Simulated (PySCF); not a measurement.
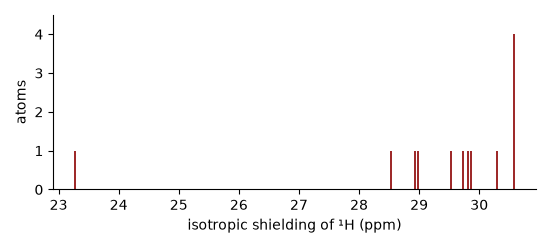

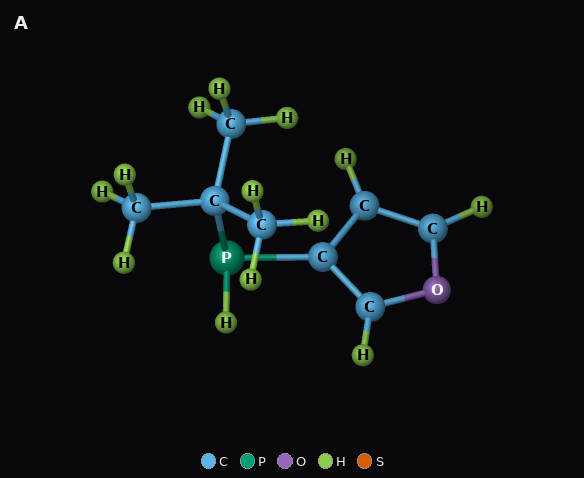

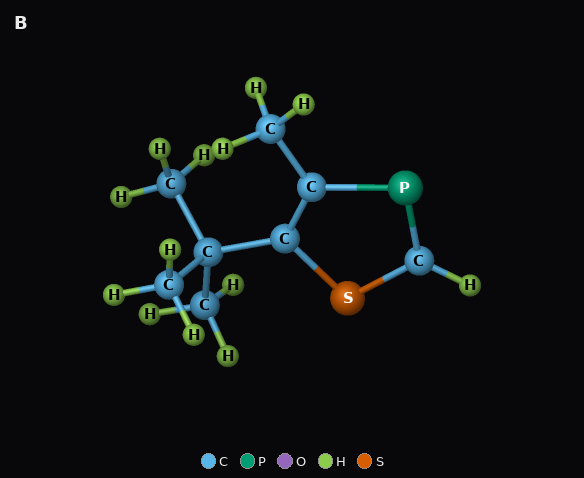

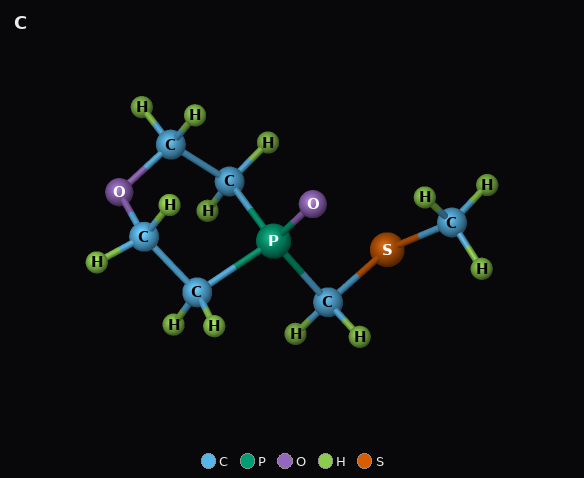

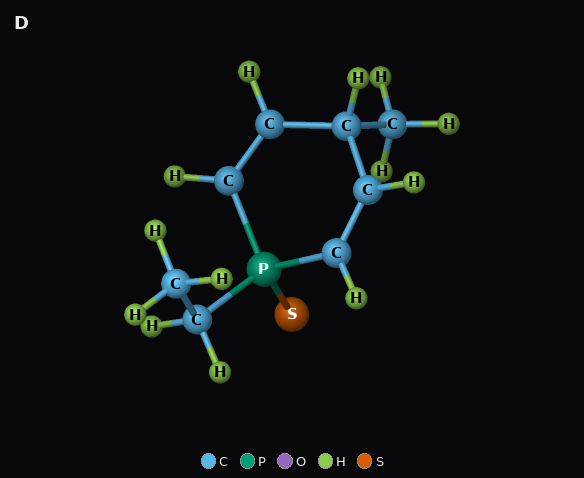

The sticks are computed shieldings of one of the molecules, for one fixed geometry (GFN2-xTB) with near-equal lines merged to their mean. Low shielding means a high chemical shift. Method: GIAO PBE0/pcSseg-1 NMR shielding, non-relativistic, gas phase (PySCF 2.14.0).

Which molecule gives this pattern?

B, `Cc1pcsc1C(C)(C)C`. Its 13 H atoms give lines at 23.27, 28.53, 28.93, 28.98, 29.53, 29.73, 29.82, 29.87, 30.29, 30.57 (4 atoms) ppm.

The geometry is semi-empirical. Around P such bond lengths and angles can be off by a tenth of an ångström or more and by several degrees, and values that hang on the shape move with them.

Cost: 4 timed runs behind this (PBE0/pcSseg-1 NMR shielding; inputs of 23 atoms) needed 2.5 to 3.4 min of wall time each, on one thread (processor not recorded).
